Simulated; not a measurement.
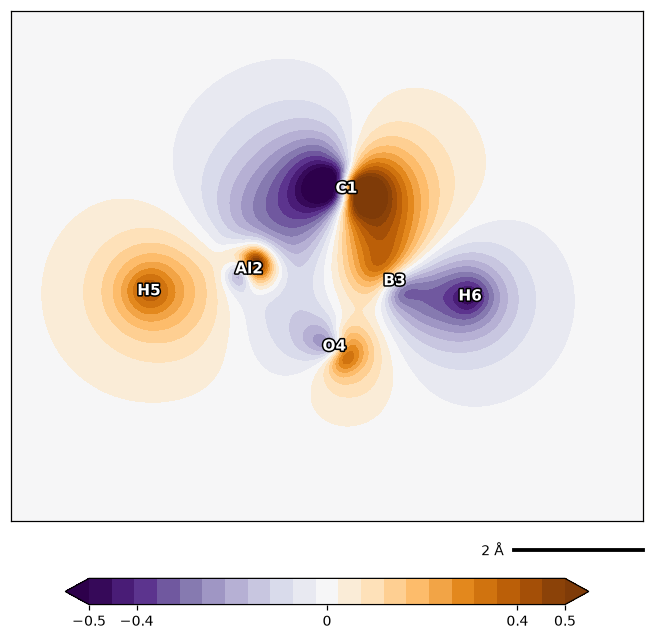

Figure. CH$_{4}$AlBO. One frontier orbital on the plane of atoms C1, B3 and O4 (values in Å⁻³ᐟ²; the overall sign is arbitrary).

Geometry: B3LYP/6-31G*.

Level of theory: isolated molecule in a Gaussian basis; Kohn-Sham density functional theory, functional PBE0.

The calculation's input:

```
crystal:
  periodic: [false, false, false]
  atoms:
    - symbol: C
      position_ang: [-0.583315, -0.658566, -0.195822]
    - symbol: Al
      position_ang: [0.862054, 0.658504, -0.146517]
    - symbol: B
      position_ang: [-0.253399, -0.571515, 1.379906]
    - symbol: O
      position_ang: [0.760794, 0.327309, 1.601588]
    - symbol: H
      position_ang: [1.866107, 1.672270, -0.835455]
    - symbol: H
      position_ang: [-0.766341, -1.165599, 2.288935]
    - symbol: H
      position_ang: [-1.595221, -0.343649, -0.476458]
    - symbol: H
      position_ang: [-0.408838, -1.639412, -0.653377]
basis:
  gaussian:
    orbitals: def2-TZVPD
magnetization:
  spin_polarized: false
hamiltonian:
  xc: {name: PBE0}
output: {forces: true, orbitals: {seedname: orbitals}}
```

Run with:

```sh
dft run input.yaml --threads 1 --pin off --max-ram 2610MiB --events-out events.jsonl --progress --plain --runs-dir runs
```

Q: Which orbital is it: HOMO or LUMO?

A: The HOMO, at −7.34 eV. Its weight (Hirshfeld) is mainly on C1 (about 40 %), Al2 (about 20 %), B3 (about 15 %), H6 (about 10 %) and H5 (about 10 %).

The run behind this (8 atoms in its input) took 7.2 s (wall time) on one thread of AMD EPYC 7R43 (Zen 3). The host was shared, and the program was a development build.
